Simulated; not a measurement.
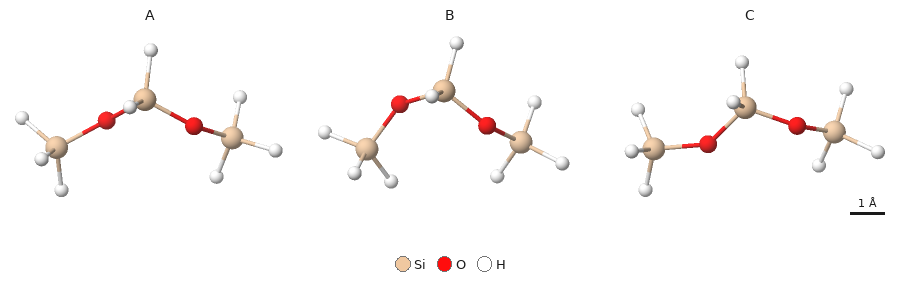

3 geometries from one relaxation of Si$_{3}$H$_{8}$O$_{2}$ (coarse preliminary run), in shuffled order. Style: ball-and-stick. Shown from a free direction.

The start comes from a force field.

The calculation used an electronic-structure code, RKS PBE-D4/def2-SVP. (force threshold 0.03 eV/Å; at most 200 steps)

### Order the frames from highest to lowest energy.

C, A, B. They are steps 0, 10, 25, at +0.415 eV, +0.024 eV relative to the last. Over 23 accepted moves (25 points after the start) the energy falls by 0.415 eV. Largest force component: 2.9 eV/Å at the start, 0.019 eV/Å at the end. The line search rejected the trial steps at points 5, 13 of the run, counted from 0. The forces were under the threshold at step 4 (counted from 0), but the run went on from there. The atom that moves furthest after the best rigid fit is an H atom (1.40 Å). Largest moves by element: H 1.40 Å, O 1.21 Å, Si 0.56 Å. Near-neighbour distances that change, for instance: O–Si 1.585 → 1.678 Å, H–Si 1.452 → 1.504 Å, O–Si 1.637 → 1.679 Å, H–Si 1.530 → 1.498 Å. Among the angles between lasting bonds that change: O–Si–H 113.7° → 106.6°, H–Si–H 106.2° → 112.5°, O–Si–H 105.9° → 110.6°. Among other motions, groups turn about O–Si by about 130°, O–Si by about 110°.

Time and hardware: the run behind this (13 atoms in its input) took 40 s (wall time) on 4 threads of Arm Neoverse V1. Launch command: `dft run in.yaml --threads 4 --pin off --events-out ev --progress --plain --max-ram 10444MiB`. The host was shared, and the program was a development build.
